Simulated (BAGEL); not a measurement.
# C3H4FO− (SMILES C/C([O-])=C\F) at HF/STO-3G (density fitting with qzvpp-jkfit)

Aim: the energy change on altering one bond length of C3H4FO− at HF/STO-3G (density fitting with qzvpp-jkfit), from 2 runs. 

The results are computed with BAGEL 1.2.2.

## 1. Starting point

C3H4FO− has 9 atoms, charge -1, and is taken as a singlet. As SMILES, `C/C([O-])=C\F`. The shape is that of a GFN2-xTB optimisation.

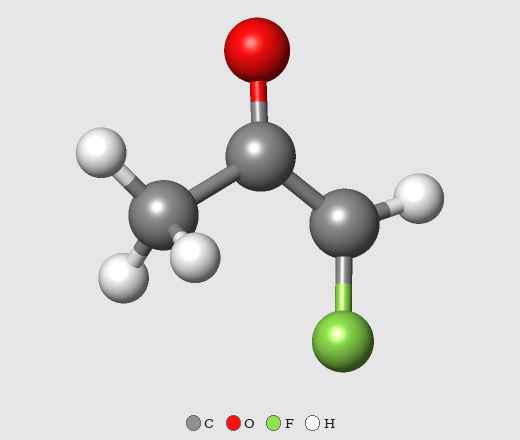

The structure, seen from a chosen angle (carbon grey, oxygen red, fluorine green, hydrogen white).

## 2. The energy at HF/STO-3G (density fitting with qzvpp-jkfit)

calc.json reads:

```json
{ "bagel" : [

{
  "title" : "molecule",
  "basis" : "sto-3g",
  "df_basis" : "qzvpp-jkfit",
  "angstrom" : true,
  "geometry" : [
    { "atom" : "C", "xyz" : [      -0.010330,      -0.822360,      -0.765880 ] },
    { "atom" : "C", "xyz" : [       0.501460,      -0.012510,       0.445050 ] },
    { "atom" : "O", "xyz" : [       1.549860,      -0.398710,       1.043670 ] },
    { "atom" : "C", "xyz" : [      -0.224780,       1.076820,       0.786950 ] },
    { "atom" : "F", "xyz" : [      -1.385140,       1.449610,       0.073730 ] },
    { "atom" : "H", "xyz" : [      -1.025060,      -1.178630,      -0.585270 ] },
    { "atom" : "H", "xyz" : [       0.645600,      -1.675650,      -0.931410 ] },
    { "atom" : "H", "xyz" : [      -0.022980,      -0.200420,      -1.661720 ] },
    { "atom" : "H", "xyz" : [      -0.028630,       1.761850,       1.594890 ] }
  ]
},

{
  "title" : "hf",
  "charge" : -1
},

{
  "title" : "print",
  "file" : "orbitals.molden",
  "orbitals" : true
}

]}
```

Command:

```sh
$ BAGEL_NUM_THREADS=1 BAGEL calc.json > calc.out
```

Log:

```text
* using 1 threads per process

  ===============================================================
  ===============================================================

  *** Geometry ***

  { "atom" : "C", "xyz" : [     -0.019521,     -1.554035,     -1.447303 ] },
  { "atom" : "C", "xyz" : [      0.947622,     -0.023640,      0.841023 ] },
  { "atom" : "O", "xyz" : [      2.928811,     -0.753453,      1.972250 ] },
  { "atom" : "C", "xyz" : [     -0.424773,      2.034895,      1.487120 ] },
  { "atom" : "F", "xyz" : [     -2.617535,      2.739366,      0.139330 ] },
  { "atom" : "H", "xyz" : [     -1.937083,     -2.227288,     -1.106000 ] },
  { "atom" : "H", "xyz" : [      1.220007,     -3.166520,     -1.760110 ] },
  { "atom" : "H", "xyz" : [     -0.043426,     -0.378739,     -3.140196 ] },
  { "atom" : "H", "xyz" : [     -0.054103,      3.329414,      3.013905 ] },

  Number of auxiliary basis functions:      451

  Since a DF basis is specified, we compute 2- and 3-index integrals:
    o Being stored without compression. Storage requirement is 0.003 GB

  Number of basis functions:       29
  Number of electrons      :       39

    * METHOD: MOLECULE                             0.15

  *** RHF ***

  === Nuclear Repulsion ===
   164.4126459913

      * DIIS with orbital gradients will be used.

  === RHF iteration (sto-3g) ===
      0       -286.03408294          0.02155923           0.02
      1       -286.14342847          0.01368179           0.02
      2       -286.18728485          0.00191010           0.02
      3       -286.18911081          0.00037293           0.02
      4       -286.18921252          0.00012756           0.02
      5       -286.18922369          0.00004007           0.02
      6       -286.18922476          0.00001516           0.02
      7       -286.18922490          0.00000385           0.02
      8       -286.18922491          0.00000221           0.02
      9       -286.18922491          0.00000065           0.02
     10       -286.18922491          0.00000016           0.02
     11       -286.18922491          0.00000006           0.02
     12       -286.18922491          0.00000002           0.02
     13       -286.18922491          0.00000001           0.02
    * SCF iteration converged.

    * Permanent dipole moment:
           (    0.798631,     0.140686,     0.856881) a.u.

    * METHOD: HF                                   0.30

    * METHOD: PRINT                                0.00

  ===============================================================
```

Wall time 0.58 s (1 thread of Arm Neoverse V1, shared host).

## 3. The distorted shape at the same level

calc.json reads:

```json
{ "bagel": [

{
  "title": "molecule",
  "basis": "sto-3g",
  "df_basis": "qzvpp-jkfit",
  "angstrom": true,
  "geometry": [
    { "atom": "C", "xyz": [   -0.324856,   -0.706498,   -0.945470 ] },
    { "atom": "C", "xyz": [    0.186934,    0.103352,    0.265460 ] },
    { "atom": "O", "xyz": [    1.549860,   -0.398710,    1.043670 ] },
    { "atom": "C", "xyz": [   -0.539306,    1.192682,    0.607360 ] },
    { "atom": "F", "xyz": [   -1.699666,    1.565472,   -0.105860 ] },
    { "atom": "H", "xyz": [   -1.339586,   -1.062768,   -0.764860 ] },
    { "atom": "H", "xyz": [    0.331074,   -1.559788,   -1.111000 ] },
    { "atom": "H", "xyz": [   -0.337506,   -0.084558,   -1.841310 ] },
    { "atom": "H", "xyz": [   -0.343156,    1.877712,    1.415300 ] }
  ]
},
{ "title": "hf", "charge": -1 },
{ "title": "print", "file": "orbitals.molden", "orbitals": true }

]}
```

Command:

```sh
$ BAGEL_NUM_THREADS=1 BAGEL calc.json > calc.out
```

Log:

```text
* using 1 threads per process

  ===============================================================
  ===============================================================

  *** Geometry ***

  { "atom" : "C", "xyz" : [     -0.613889,     -1.335088,     -1.786679 ] },
  { "atom" : "C", "xyz" : [      0.353254,      0.195307,      0.501647 ] },
  { "atom" : "O", "xyz" : [      2.928811,     -0.753453,      1.972250 ] },
  { "atom" : "C", "xyz" : [     -1.019141,      2.253842,      1.147744 ] },
  { "atom" : "F", "xyz" : [     -3.211903,      2.958313,     -0.200046 ] },
  { "atom" : "H", "xyz" : [     -2.531451,     -2.008340,     -1.445376 ] },
  { "atom" : "H", "xyz" : [      0.625639,     -2.947572,     -2.099486 ] },
  { "atom" : "H", "xyz" : [     -0.637794,     -0.159791,     -3.479572 ] },
  { "atom" : "H", "xyz" : [     -0.648471,      3.548361,      2.674529 ] },

  Number of auxiliary basis functions:      451

  Since a DF basis is specified, we compute 2- and 3-index integrals:
    o Being stored without compression. Storage requirement is 0.003 GB

  Number of basis functions:       29
  Number of electrons      :       39

    * METHOD: MOLECULE                             0.15

  *** RHF ***

  === Nuclear Repulsion ===
   155.6656379947

      * DIIS with orbital gradients will be used.

  === RHF iteration (sto-3g) ===
      0       -285.82489815          0.03119017           0.02
      1       -285.78782330          0.03756857           0.02
      2       -286.09845681          0.00623441           0.01
      3       -286.11374267          0.00270160           0.02
      4       -286.11772595          0.00135873           0.02
      5       -286.11943586          0.00038123           0.02
      6       -286.11948970          0.00006756           0.02
      7       -286.11949395          0.00002286           0.02
      8       -286.11949434          0.00000709           0.02
      9       -286.11949438          0.00000205           0.02
     10       -286.11949438          0.00000100           0.02
     11       -286.11949438          0.00000056           0.02
     12       -286.11949438          0.00000028           0.02
     13       -286.11949438          0.00000009           0.02
     14       -286.11949438          0.00000003           0.01
     15       -286.11949438          0.00000001           0.01
     16       -286.11949438          0.00000000           0.01
    * SCF iteration converged.

    * Permanent dipole moment:
           (    1.354318,    -0.296512,     0.960033) a.u.

    * METHOD: HF                                   0.34

    * METHOD: PRINT                                0.00

  ===============================================================
```

It took 0.62 s on 1 thread of Arm Neoverse V1, shared host.

## 4. Outcome

Level: HF/STO-3G (density fitting with qzvpp-jkfit).

| quantity | value |
| --- | --- |
| first shape: total energy | -286.18922 Eh |
| first shape: HOMO energy | 3.13 eV |
| first shape: LUMO energy | 17.51 eV |
| first shape: HOMO–LUMO gap (to an unbound level, set by the basis) | 14.38 eV |
| distorted shape: total energy | -286.11949 Eh |
| distorted shape: HOMO energy | 2.37 eV |
| distorted shape: LUMO energy | 16.15 eV |
| distorted shape: HOMO–LUMO gap (to an unbound level, set by the basis) | 13.78 eV |
| energy change with the C2–O3 bond stretched from 1.268 to 1.648 Å | 1.897 eV |

In words: With the C2–O3 bond stretched from 1.268 to 1.648 Å the energy rises by 1.90 eV (183 kJ/mol). The first shape isn't relaxed at this level, so the change isn't measured from a minimum. The minimal basis adds a large error of its own. The HOMO (first shape) lies at positive energy, 3.13 eV: the electron is unbound at this level or held by a compact basis; values depend on the basis. The HOMO (distorted shape) lies at positive energy, 2.37 eV: the electron is unbound at this level or held by a compact basis; values depend on the basis.
